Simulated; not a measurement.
Single-point calculation, with input and output: C$_{2}$H$_{9}$NSi$_{2}$

The run: single-point calculation of C$_{2}$H$_{9}$NSi$_{2}$, multiplicity 2. Method and program: UKS LC-wPBE/ANO-RCC-VTZP.

The geometry comes from this level: PBE0-D4/def2-TZVP.

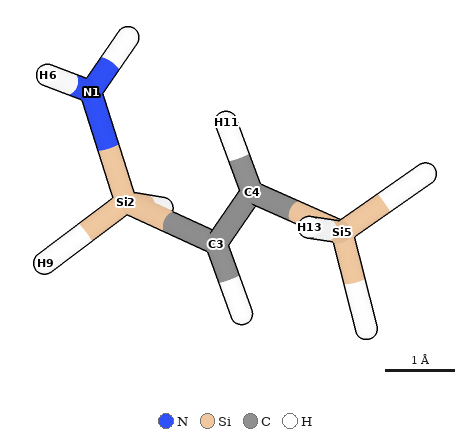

The structure (stick view, seen at a tilt; atoms are numbered from 1 in the order of the input).

**The input**
```yaml
crystal:
  periodic: [false, false, false]
  atoms:
    - {symbol: N, position_ang: [-1.764740, -1.079736, 1.615392]}
    - {symbol: Si, position_ang: [-0.058349, -1.209605, 1.551622]}
    - {symbol: C, position_ang: [0.746489, -0.221378, 0.183844]}
    - {symbol: C, position_ang: [0.057314, 0.527565, -0.683672]}
    - {symbol: Si, position_ang: [0.839135, 1.517964, -2.051459]}
    - {symbol: H, position_ang: [-2.223913, -0.274363, 2.004579]}
    - {symbol: H, position_ang: [-2.361659, -1.585588, 0.983961]}
    - {symbol: H, position_ang: [0.291614, -2.642901, 1.356513]}
    - {symbol: H, position_ang: [0.493782, -0.737882, 2.850681]}
    - {symbol: H, position_ang: [1.834165, -0.257568, 0.088178]}
    - {symbol: H, position_ang: [-1.029432, 0.555476, -0.577536]}
    - {symbol: H, position_ang: [2.313851, 1.334843, -2.003665]}
    - {symbol: H, position_ang: [0.517690, 2.964954, -1.908894]}
    - {symbol: H, position_ang: [0.331154, 1.079020, -3.380644]}
basis:
  gaussian: {orbitals: ANO-RCC-VTZP}
magnetization: {spin_polarized: true, initial_magnetization: 1}
hamiltonian: {xc: {name: LC-wPBE}}
accuracy: high
output: {forces: true}
```

Launch command:
```bash
dft run in.yaml --threads 4 --pin off --events-out ev --progress --plain --max-ram 10444MiB
```

**The program's output**
```
Error: a molecule whose nuclei and cores have a total charge of 56 cannot have a net charge of 0 together with 1 unpaired electrons
```

**Outcome**

```json
{"quantity": "outcome", "value": "refused by the program"}
{"quantity": "hardware", "value": "4 threads of Arm Neoverse V2, 23 GiB of memory available, shared host"}
```

**What went wrong**

The input was spoiled on purpose: the charge and multiplicity don't fit the number of electrons. The program refused the input: “a molecule whose nuclei and cores have a total charge of 56 cannot have a net charge of 0 together with 1 unpaired electrons”

The run behind this (14 atoms in its input) lasted 0.05 s of wall time on 4 threads of Arm Neoverse V2. The machine was shared with other jobs. The program was a development build.
